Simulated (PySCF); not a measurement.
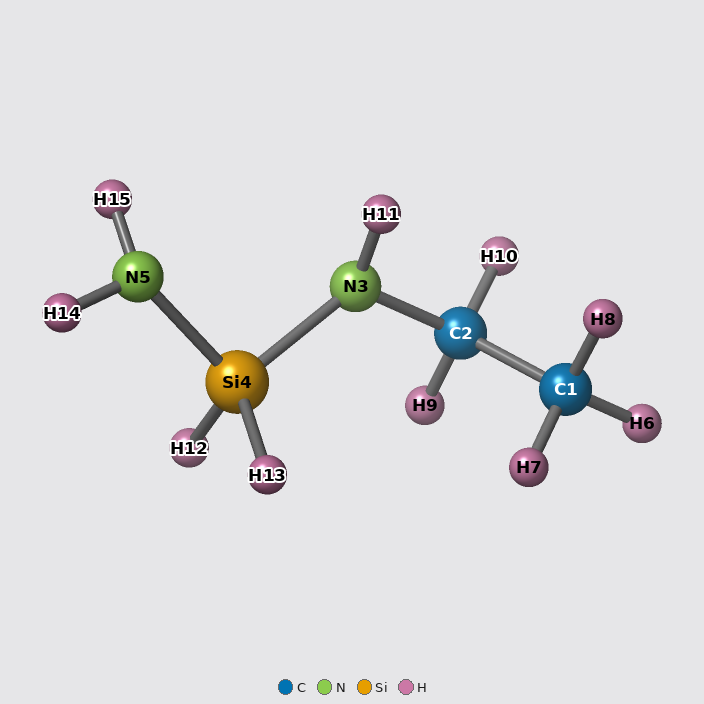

The geometry was computed by an optimisation with GFN2-xTB. No frequency run is at hand to confirm it as a minimum. Level of theory: delta-SCF UKS SCAN, pcX-2 on the ionised atom, pcseg-1 elsewhere, spin-free X2C (PySCF 2.14.0).

Give the core-electron binding energies (to vacuum; p and d levels without spin–orbit splitting) of C1 1s, C2 1s, N3 1s, Si4 1s, Si4 2p, N5 1s.

```tsv
atom	level	binding energy (eV)
C1	1s	290.4
C2	1s	291.4
N3	1s	404.1
Si4	1s	1846.6
Si4	2p	106.8
N5	1s	404.5
```

The geometry is semi-empirical. Around Si such bond lengths and angles can be off by a tenth of an ångström or more and by several degrees, and values that hang on the shape move with them.

Run time: the PySCF run behind this (15 atoms in its input) needed 2.4 min on one thread of Intel Xeon at 2.5 GHz, with a peak memory of 0.6 GiB. The host was shared with other jobs, which can slow a run.
